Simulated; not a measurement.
**Single-point calculation of C3H9FSi**

- system: C3H9FSi, multiplicity 2, SMILES CC(F)C[SiH3]
- method: UKS wB97X-V/aug-cc-pVTZ

The geometry comes from this level: PBE0-D4/def2-TZVP.

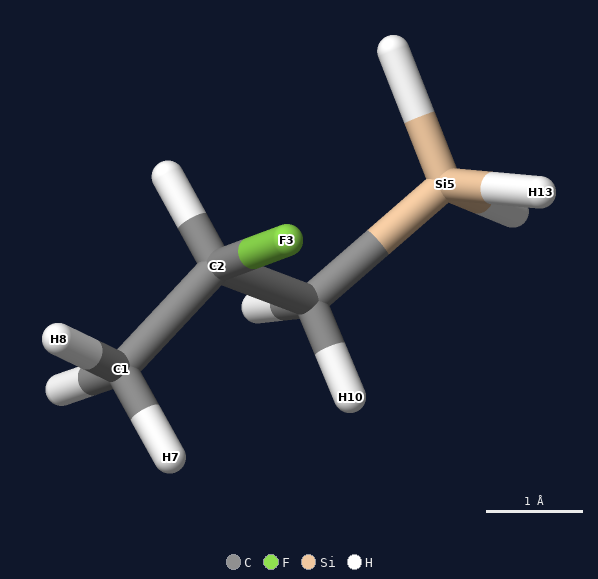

*The structure (stick view, seen at an oblique angle; atoms are numbered from 1 in the order of the input).*

Bond lengths as drawn: C–C 1.51 Å, C–F 1.40 Å, C–H 1.09 to 1.10 Å, C–Si 1.88 Å and H–Si 1.48 to 1.49 Å.

### The input
```yaml
crystal:
  periodic: [false, false, false]
  atoms:
    - {symbol: C, position_ang: [-1.752711, 0.814021, 0.758206]}
    - {symbol: C, position_ang: [-0.353635, 0.712517, 0.205788]}
    - {symbol: F, position_ang: [0.538280, 1.088902, 1.215051]}
    - {symbol: C, position_ang: [0.024213, -0.671364, -0.278215]}
    - {symbol: Si, position_ang: [1.848628, -0.855854, -0.713813]}
    - {symbol: H, position_ang: [-2.482145, 0.563852, -0.015386]}
    - {symbol: H, position_ang: [-1.880836, 0.120269, 1.592247]}
    - {symbol: H, position_ang: [-1.955143, 1.826995, 1.110433]}
    - {symbol: H, position_ang: [-0.213118, 1.439170, -0.603401]}
    - {symbol: H, position_ang: [-0.240237, -1.415606, 0.481264]}
    - {symbol: H, position_ang: [-0.566459, -0.907856, -1.169548]}
    - {symbol: H, position_ang: [2.269594, 0.267121, -1.595286]}
    - {symbol: H, position_ang: [2.709593, -0.877728, 0.494147]}
    - {symbol: H, position_ang: [2.040974, -2.133539, -1.452689]}
basis:
  gaussian: {orbitals: aug-cc-pVTZ}
magnetization: {spin_polarized: true, initial_magnetization: 1}
hamiltonian: {xc: {name: wB97X-V}}
scf: {lower_state_search: off}
output: {forces: true}
```

Launch command:
```bash
dft run in.yaml --threads 4 --pin off --events-out ev --progress --plain --max-ram 10444MiB
```

### Output
```
Error: a molecule whose nuclei and cores have a total charge of 50 cannot have a net charge of 0 together with 1 unpaired electrons
```

### Outcome

- outcome: refused by the program
- hardware: 4 threads of Intel Xeon @ 2.80GHz, 23 GiB of memory available, shared host

### What went wrong

A setting was made wrong on purpose: the charge and multiplicity don't fit the number of electrons. The program refused the input: “a molecule whose nuclei and cores have a total charge of 50 cannot have a net charge of 0 together with 1 unpaired electrons”

Cost: the run behind this (14 atoms in its input) lasted 0.05 s of wall time on 4 threads of Intel Xeon at 2.8 GHz. The machine was shared, so the time is rough. The program was a development build.
